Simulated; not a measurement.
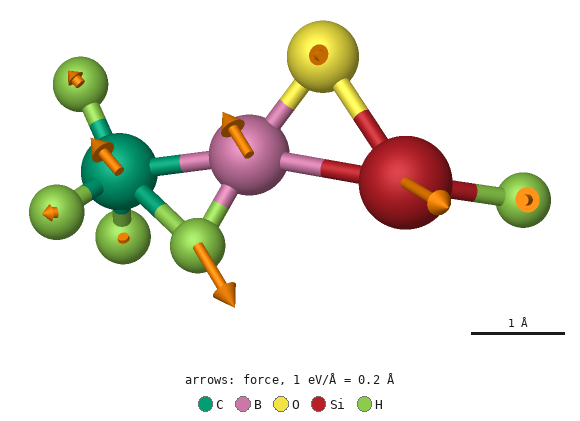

Starting geometry of CH$_{5}$BOSi with the computed forces as orange arrows. A ball-and-stick model, seen at a tilt.



Method: RKS PBE-D4/def2-SVP. Set-up: force threshold 0.03 eV/Å; at most 250 steps.

Is this structure relaxed? If not, where do the atoms go?

It isn't relaxed: the largest force vector, on the Si atom, is 5.58 eV/Å. The final displacements follow the starting forces only in part (cosine between the two patterns 0.48). The energy falls by 379.0 kJ/mol in 10 accepted moves (11 points after the start). Largest force component: 5.6 eV/Å at the start, 0.028 eV/Å at the end. The line search rejected the trial step at point 7 of the run, counted from 0. An H atom moves most after the best rigid fit: 0.99 Å. By element the largest moves are H 0.99 Å, Si 0.32 Å, O 0.15 Å, B 0.13 Å, C 0.13 Å. Some distances before and after: C–H 1.433 → 2.451 Å, H–Si 2.431 → 1.784 Å, B–Si 1.908 → 2.220 Å, B–H 1.150 → 1.355 Å. Bond angles that change, for instance: C–B–H 62.2° → 114.4°, Si–B–H 102.5° → 53.5°, O–B–H 159.4° → 110.6°. Among other motions, torsion angles change about O–Si by about 35°.

Timing: the run behind this (9 atoms in its input) took 19 s on 2 threads of Arm Neoverse V1. Launch command: `dft run in.yaml --threads 2 --pin off --events-out ev --progress --plain --max-ram 4352MiB`. The host was shared with other jobs. The program was a development build.
